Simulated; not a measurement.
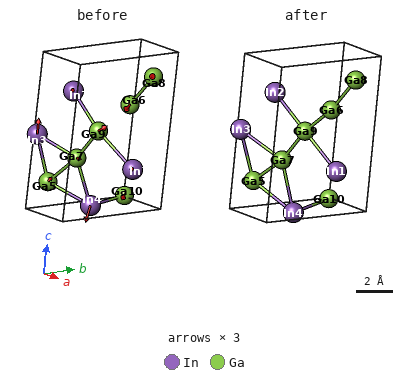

The structure of a crystal of In2Ga3 (a generated structure, set up in P1) (coarse preliminary run) before (left) and after (right) a relaxation, at one scale. The red arrows give the displacements (the part carried along by the change of the cell is left out), 3 times their true length.

A ball-and-stick model of the cell of the calculation, reduced to other axes, seen slightly off an axis. Lengths and directions refer to the drawn axes.

Theory: DFT PBE, scalar-relativistic, plane waves, PAW. (plane-wave cutoff 420 eV; k-point mesh 4 × 4 × 4; occupations gaussian; smearing width 0.2 eV; no spin polarisation; cell and atoms relaxed; force threshold 0.025 eV/Å; at most 60 steps)

### What changed between the two?

The run was cut off at its time limit before the relaxation converged, so the last structure is only a point on the way. The energy falls by 0.788 eV per cell of the calculation in 2 geometry steps. Largest force component: 1.8 eV/Å at the start, 0.41 eV/Å at the end. Pressure: 2.42 GPa at the start and 0.39 GPa at the end. The largest move relative to the cell is that of In4, 0.35 Å along [3 −2 −2]. Largest moves by element: In 0.35 Å, Ga 0.26 Å. The volume changes by +0.5 %, with a 5.495 → 5.456 Å (−0.7 %), b 5.588 → 5.651 Å (+1.1 %), c 9.606 → 9.472 Å (−1.4 %), α 74.4° → 76.3°, β 74.1° → 75.1°, γ 61.3° → 61.8°. Among the contacts that change: Ga6–Ga9 3.036 → 2.491 Å, In3–Ga8 3.447 → 3.178 Å, In3–Ga7 2.861 → 3.118 Å, In2–Ga8 3.385 → 3.131 Å. Among the angles between lasting bonds that change: Ga5–In3–Ga6 128.9° → 120.0°, Ga6–In2–Ga6 136.4° → 127.6°, In2–Ga6–In2 136.4° → 127.6°. The space group stays P1 (No. 1). Cost: 9.4 min on 1 thread of AMD EPYC (Zen 3) (shared host), peak memory 0.8 GiB.
